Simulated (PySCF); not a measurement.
**A series of single points on PtSe**

System: PtSe (Fm-3m, 2 atoms in the cell).
Method: Kohn-Sham DFT of a periodic cell in Gaussian orbitals, PBE, DZVP-MOLOPT-SR/GTH-PBE, no spin polarisation (PySCF 2.14.0).

The 7 runs differ only in the geometry, by an even scaling of the cell at fixed fractional positions. The structure was built on a prototype by a generator; it need not be a known phase.

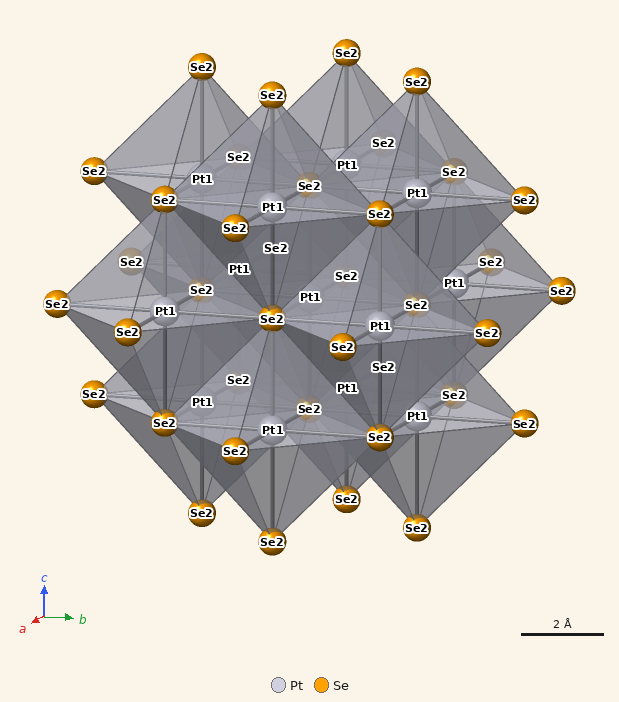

Figure 1. The structure of run 4 (polyhedral view of the cell 4 times as large as that of the calculation, set on its symmetry axes, seen slightly off an axis; polyhedra are completed across the faces of the cell; atoms are numbered from 1 in the order of the input). An atom can appear more than once, as a periodic image.

**The input of run 4**
```python
import json
import numpy as np
from pyscf.pbc import gto, scf, dft, df

cell = gto.Cell()
cell.basis = {'Pt': 'DZVP-MOLOPT-SR-GTH-q18', 'Se': 'DZVP-MOLOPT-SR-GTH-q6'}
cell.pseudo = {'Pt': 'GTH-PBE-q18', 'Se': 'GTH-PBE-q6'}
cell.fromfile('POSCAR', format='poscar')
cell.ke_cutoff = 108  # hartree
cell.exp_to_discard = 0.02
cell.precision = 1e-08
cell.space_group_symmetry = True
cell.symmorphic = False
cell.max_memory = 5040  # MB
cell.verbose = 4
cell.build()

res = {}
kpts = cell.make_kpts([3, 3, 3], space_group_symmetry=True, time_reversal_symmetry=True)
cell.space_group_symmetry = False  # the mesh holds the operations; no search on the supercells of the integral code
mf = dft.KRKS(cell, kpts, xc='pbe')
mf = mf.multigrid_numint()
mf = mf.smearing(sigma=0.00183747, method='fermi')  # hartree
mf.conv_tol = 1e-07
mf.max_cycle = 60

mf.kernel()
res.update(converged=bool(mf.converged), e_tot=mf.e_tot, nelec=cell.nelectron, nao=cell.nao, mesh=list(map(int, cell.mesh)), a=cell.lattice_vectors().tolist(), coords=cell.atom_coords().tolist(),
           mo_energy=[np.real(x).tolist() for x in mf.mo_energy], mo_occ=[np.real(x).tolist() for x in mf.mo_occ])
res.update(e_free=mf.e_free, e_zero=mf.e_zero)
res.update(kpts=kpts.kpts_scaled_ibz.tolist(), weights=kpts.weights_ibz.tolist())
res['parts'] = {k: float(np.real(v)) for k, v in mf.scf_summary.items() if np.isscalar(v)}
json.dump(res, open('results.json', 'w'))
if not mf.converged:
    raise SystemExit('SCF not converged')

print('levels (eV)')
for i, kp in enumerate(res['kpts'][:40]):
    print('k %7.4f %7.4f %7.4f  ' % tuple(kp), ' '.join('%.3f' % (x * 27.211386) for x in res['mo_energy'][i][:17]))

mf = mf.to_khf()  # unfold to the whole mesh
kpts = mf.kpts
# Mulliken populations
dm, s = np.asarray(mf.make_rdm1()), np.asarray(mf.get_ovlp())
sites = cell.aoslice_by_atom()[:, 2:]
tot = np.einsum('kij,kji->i', dm, s).real / len(kpts)
res['mulliken'] = [cell.atom_charge(i) - tot[a0:a1].sum() for i, (a0, a1) in enumerate(sites)]
print('Mulliken charges', np.round(res['mulliken'], 5))
res['done'] = True
json.dump(res, open('results.json', 'w'))
```

**File POSCAR of run 4**
```
PtSe
1.0
    0.0000000000      2.7984111300      2.7984111300
    2.7984111300      0.0000000000      2.7984111300
    2.7984111300      2.7984111300      0.0000000000
Pt Se
1 1
Direct
    0.5000000000      0.5000000000      0.5000000000
    0.0000000000      0.0000000000      0.0000000000
```

Command:
```bash
OMP_NUM_THREADS=4 python -u run.py > log
```

Run 6 differs from it as follows:
```diff
-    0.0000000000      2.7984111300      2.7984111300
-    2.7984111300      0.0000000000      2.7984111300
-    2.7984111300      2.7984111300      0.0000000000
+    0.0000000000      2.8352365521      2.8352365521
+    2.8352365521      0.0000000000      2.8352365521
+    2.8352365521      2.8352365521      0.0000000000
```

**Results, with one run withheld**

| run | volume per atom (Å³) | free energy per atom, from the lowest run given (meV) |
| --- | --- | --- |
| 1 | 20.600 | 0.00 |
| 2 | 21.038 | 28.01 |
| 3 | 21.476 | 59.75 |
| 4 | 21.915 | 94.90 |
| 5 | 22.353 | 133.07 |
| 6 | 22.791 | ? |
| 7 | 23.230 | 216.98 |

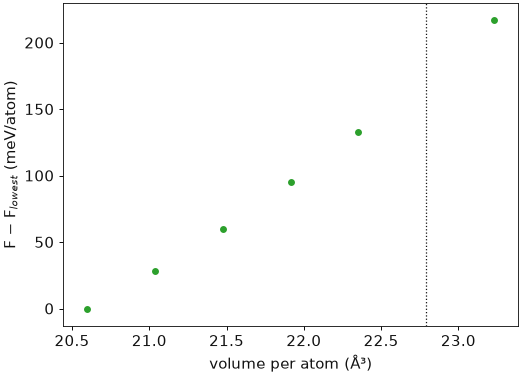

Figure 2. Free energy per atom of the runs given; the dotted line marks run 6.

What should run 6 give?

A cubic polynomial in V^(−2/3) (the Birch–Murnaghan form), fitted to the 6 runs given, misses them by at most 0.04 meV per atom. With x = V^(−2/3) − 0.12838 Å⁻², it reads F = 80.509 − 20556 x + 7.2525e+05 x² − 98202 x³ (meV per atom). At run 6 it gives 173.79 meV per atom, and the run itself gives 173.89. The fit has no minimum inside this range.

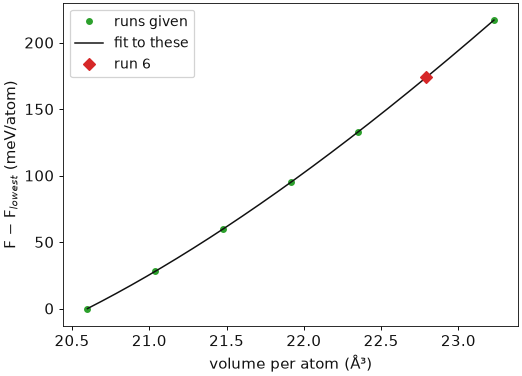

Figure 3. The fit and the withheld run.

**Output, shortened to warnings, some set-up lines, iterations and results (run 6)**
```
k-points in IBZ                         weights
[...]
cycle= 1 E= -129.436265415681  delta_E= -2.65  |g|=  1.1  |ddm|= 8.49
cycle= 2 E= -127.860248541241  delta_E= 1.58  |g|= 3.55  |ddm|= 7.98
cycle= 3 E= -129.608730342102  delta_E= -1.75  |g|= 0.0482  |ddm|=  5.5
cycle= 4 E= -129.608238875296  delta_E= 0.000491  |g|= 0.0797  |ddm|= 0.277
cycle= 5 E= -129.60917105959  delta_E= -0.000932  |g|= 0.00642  |ddm|= 0.136
cycle= 6 E= -129.609175803129  delta_E= -4.74e-06  |g|= 0.000447  |ddm|= 0.0112
cycle= 7 E= -129.609175998959  delta_E= -1.96e-07  |g|= 9.54e-06  |ddm|= 0.000977
cycle= 8 E= -129.609175995394  delta_E= 3.56e-09  |g|= 2.61e-07  |ddm|= 2.08e-05
    sigma = 0.00183747  Optimized mu = 0.390609342377  entropy = 0.0295367373067
nelec by numeric integration = 24.00000000002377
    Total E(T) = -129.609175995623  Free energy = -129.609230268492  E0 = -129.609203132057
Extra cycle  E= -129.609175995623  delta_E= -2.29e-10  |g|= 8.82e-07  |ddm|= 1.91e-06
converged SCF energy = -129.609175995623
levels (eV)
k  0.0000  0.0000  0.0000   -86.977 -41.883 -41.882 -41.882 -3.609 7.937 7.937 8.011 8.011 8.011 8.964 8.964 8.964 10.464 21.031 21.031 21.031
k  0.6667  0.6667  0.0000   -86.981 -41.885 -41.884 -41.884 -2.916 5.346 7.563 7.563 7.576 8.173 9.242 9.242 9.454 11.931 18.603 18.763 21.241
k  0.6667  0.6667  0.3333   -86.982 -41.886 -41.885 -41.884 -2.658 5.192 6.149 6.319 8.452 8.692 8.956 9.220 10.920 13.303 17.366 19.013 19.195
k  0.6667  0.6667  0.6667   -86.980 -41.886 -41.883 -41.883 -2.958 4.974 6.329 6.329 8.483 8.483 8.762 11.478 11.478 14.139 17.008 17.809 17.809
Mulliken charges [-0.26748  0.26748]
```

Notes: Points of doubt noted for this run: coarse mesh. Spin–orbit coupling is left out, which matters for Pt. The k-point mesh is coarse for a cell of this size, so the results may not be converged.

Time and hardware: 7 timed runs behind this (inputs of 2 atoms) took 2.2 to 3.2 min of wall time each (median 2.6 min), on 4 threads of Arm Neoverse V2. The hosts were shared with other jobs, which can slow a run.
